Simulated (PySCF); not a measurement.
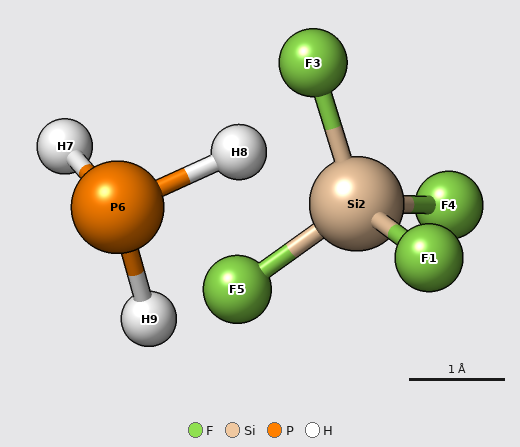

The structure (ball-and-stick view, seen at a tilt; atoms are numbered from 1 in the order of the input). Bond lengths as drawn: F–Si 1.59 Å and H–P 1.43 Å.

## Frequency calculation, with input and output: SiPH₃F₄

System: SiPH₃F₄, SMILES F[Si](F)(F)F.P.
Method: PBE0-D3(BJ)/def2-SVPD harmonic vibrations by differences of gradients, gas phase (PySCF 2.14.0).

The geometry comes from this level: PBE0-D3(BJ)/def2-SVPD.

**The program's output**
```
coarse grid: 9456 points
cycle   1  E = -1030.9036781970  dE =  2.876e-01  |g| = 8.457e-01  |ddm| = 3.865e+00
cycle   2  E = -1030.7966475458  dE =  1.070e-01  |g| = 1.199e+00  |ddm| = 2.440e+00
cycle   3  E = -1031.0257506817  dE = -2.291e-01  |g| = 3.532e-02  |ddm| = 1.108e+00
cycle   4  E = -1031.0259587718  dE = -2.081e-04  |g| = 7.913e-03  |ddm| = 1.184e-01
cycle   5  E = -1031.0259739904  dE = -1.522e-05  |g| = 2.046e-03  |ddm| = 1.834e-02
cycle   6  E = -1031.0259753781  dE = -1.388e-06  |g| = 3.159e-04  |ddm| = 4.657e-03
final grid: 86384 points
cycle   7  E = -1031.1460396689  dE = -2.029e-05  |g| = 1.811e-03  |ddm| = 6.405e-02
cycle   8  E = -1031.1460399239  dE = -2.550e-07  |g| = 1.713e-03  |ddm| = 5.643e-03
cycle   9  E = -1031.1460405907  dE = -6.668e-07  |g| = 3.022e-04  |ddm| = 2.538e-03
cycle  10  E = -1031.1460406053  dE = -1.458e-08  |g| = 7.969e-05  |ddm| = 4.253e-04
cycle  11  E = -1031.1460406067  dE = -1.414e-09  |g| = 2.094e-05  |ddm| = 1.272e-04
cycle  12  E = -1031.1460406068  dE = -1.189e-10  |g| = 7.036e-06  |ddm| = 2.932e-05
```

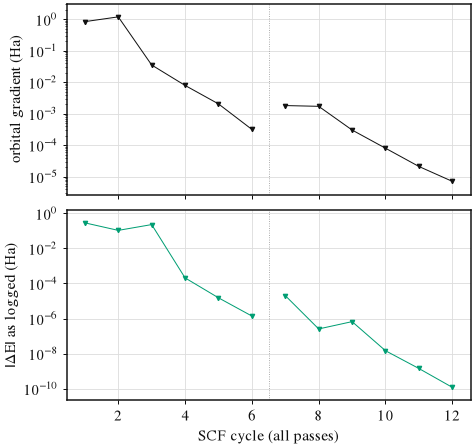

Convergence of the self-consistent field: orbital gradient and size of the energy change against the SCF cycle. The dotted line marks the change from a coarse to the final integration grid. The first 6 cycles use a coarse grid, the final grid takes over at cycle 7, and the field converges after 12 cycles in all.

```
converged SCF energy = -1031.1460406068

mode    cm-1     km/mol
  1      10.4      2.13
  2      39.6      0.44
  3      52.3      0.76
  4      55.6      2.01
  5      66.4      0.91
  6     112.2      5.45
  7     241.0      0.07
  8     242.2      0.10
  9     351.4     70.13
 10     356.6     41.41
 11     359.2     44.78
 12     762.8      0.07
 13    1000.6     39.42
 14    1005.2    254.82
 15    1007.6    190.74
 16    1009.5    187.05
 17    1127.0      9.00
 18    1129.0      9.54
 19    2410.6     34.00
 20    2433.3     42.62
 21    2435.2     42.39
```

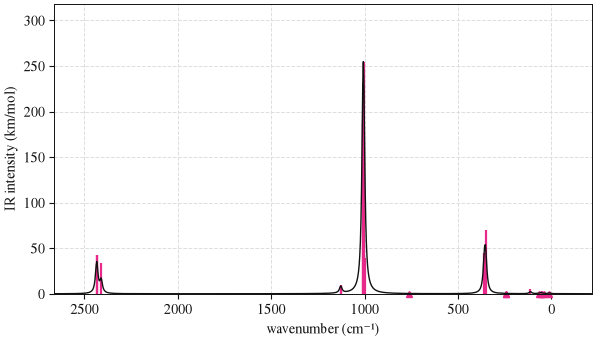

Harmonic infrared spectrum, unscaled: sticks (degenerate modes added up, dark ones marked on the axis) with a Lorentzian envelope of 16 cm⁻¹ full width, scaled to the tallest stick. 21 modes from 10 to 2435 cm⁻¹, none imaginary. The strongest line is at 1005 cm⁻¹ (255 km/mol).

This output came from the following input.

**Input file**
```
{"job": {"kind": "irdft", "xc": "PBE0", "basis": "def2-SVPD", "disp": "d3bj", "grid": 2}, "charge": 0, "multiplicity": 1, "parts": [{"atoms": "0-4", "charge": 0, "multiplicity": 1}, {"atoms": "5-8", "charge": 0, "multiplicity": 1}]}
F      1.432987     0.231167    -0.401771
Si     0.024874    -0.015786     0.297635
F      0.246572    -0.398360     1.826939
F     -0.845117     1.315070     0.213161
F     -0.746872    -1.189767    -0.449064
P      2.268751    -3.472640     0.439619
H      1.053808    -3.560897     1.183871
H      2.544793    -2.143513     0.880697
H      1.609290    -3.037376    -0.749191
```

The first line tells a small driver script what to run in PySCF; the rest is the geometry in Å.

Run as:
```bash
OMP_NUM_THREADS=1 python <driver script> task.json out
```

**Key numbers**

```json
{"quantity": "outcome", "value": "converged"}
{"quantity": "total energy", "value": "−1031.146041 hartree"}
{"quantity": "hardware", "value": "1 CPU thread, shared host"}
{"quantity": "wall time", "value": "11 min"}
{"quantity": "peak memory", "value": "0.76 GiB"}
```

Hardware used: one thread of Arm Neoverse V1. The machine was shared with other jobs.
